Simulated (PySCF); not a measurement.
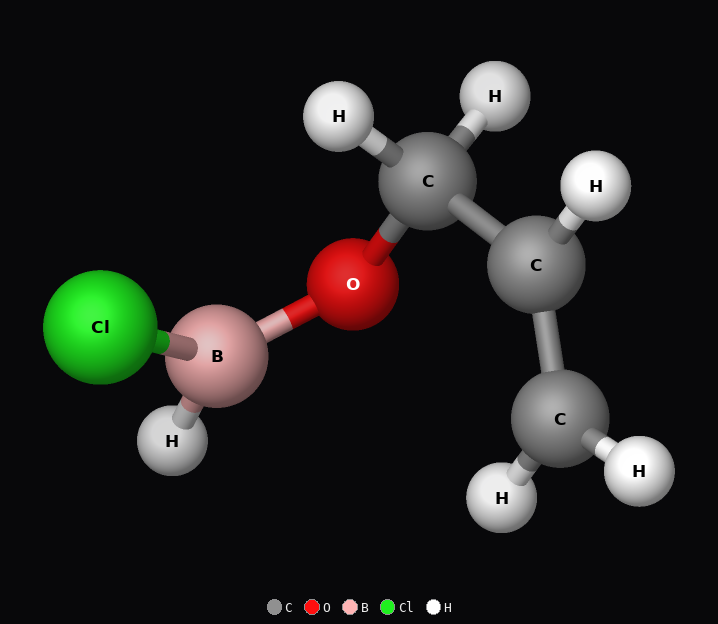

The computed structure is the end point of a GFN2-xTB optimisation. No frequency run is at hand to confirm it as a minimum. Properties computed with CAM-B3LYP/def2-SVPD, gas phase (PySCF 2.14.0). Excitations: vertical, linear response.

Predict the main results.

The species is C3H6BClO (`C=CCOBCl`).
- dipole moment: 1.78 D
- HOMO energy (Kohn–Sham orbital): −9.21 eV
- LUMO energy (Kohn–Sham orbital): 0.81 eV
- HOMO–LUMO gap: 10.02 eV
- mean static polarisability: 65.9 bohr³
- lowest vertical singlet excitation: 7.10 eV
- its oscillator strength: 0.005
- brightest of the 8 lowest singlets: 7.60 eV
- its oscillator strength: 0.28

The geometry is semi-empirical. Around B such bond lengths and angles can be off by a tenth of an ångström or more and by several degrees, and values that hang on the shape move with them.

Run time: the TDDFT CAM-B3LYP/def2-SVPD run behind this (12 atoms in its input) took 70 s on one thread of Intel Xeon at 2.5 GHz, with a peak memory of 0.76 GiB. The host was shared, so the time is rough.
